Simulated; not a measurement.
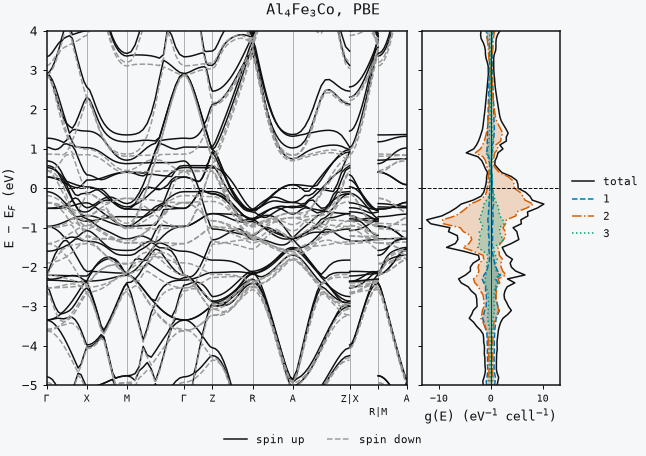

Band structure and density of states. Energies are counted from the Fermi level. The partial curves are projected on Löwdin-orthogonalised atomic shells. Spin-down states are drawn negative.

The material is Al4Fe3Co, space group P4/mmm (No. 123), 8 atoms in the cell.

Computed with an electronic-structure code: DFT PBE, scalar-relativistic, plane waves, PAW, spin-polarised, 10×10×8 k mesh.

Question: The numbered curves are projections. Which is which? The candidates: Al, Co, Fe.

Answer: 1 is Al; 2 is Fe; 3 is Co.

Question: Metal, semiconductor or insulator?

Answer: A metal: 6 spin-up and 4 spin-down bands cross the Fermi level along this path.

The structure is an invented one, so it need not be a known or stable phase.

Run time: the run behind this (3 SCF iterations) took 8.1 min (wall time) on one thread of Intel Xeon at 2.5 GHz (Skylake/Cascade Lake). Shared host; development build.
